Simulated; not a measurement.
# HfB₂/MoS₂/HfN, plane by plane

A film of MoS₂ between HfB₂ and HfN, with empty space beyond the electrodes. The picture shows the structure after relaxing the atoms with PBE with D3(BJ) dispersion.

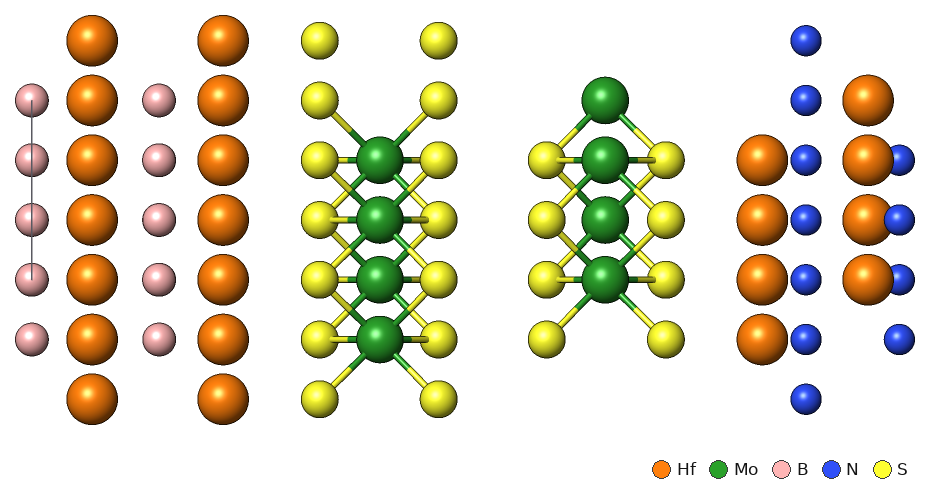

Left to right the picture shows four planes of HfB₂, six planes that each hold Mo or S, and four planes of HfN. From its first to its last plane the MoS₂ film measures 9.18 Å. On both sides the electrode's nearest plane stands 2.56 Å away. To share one net in the plane, the materials are stretched (+) or compressed (−) along the interface: HfB₂ by +0.6 % and HfN by −1.0 %.

```
plane  atoms  distance to the next (Å)
    1    2 B                      1.60
    2   1 Hf                      1.78
    3    2 B                      1.70
    4   1 Hf                      2.56
    5    1 S                      1.60
    6   1 Mo                      1.56
    7    1 S                      2.87
    8    1 S                      1.55
    9   1 Mo                      1.61
   10    1 S                      2.56
   11   1 Hf                      1.16
   12    1 N                      1.65
   13   1 Hf                      0.83
   14    1 N
```

Cost of the run (relaxation of atoms, PBE+D3(BJ), Hf2B2MoS2N, 16 atoms, k-mesh 8×8×1, cutoff 420 eV): 69 s of wall time on 4 threads of Arm Neoverse V2, shared host.
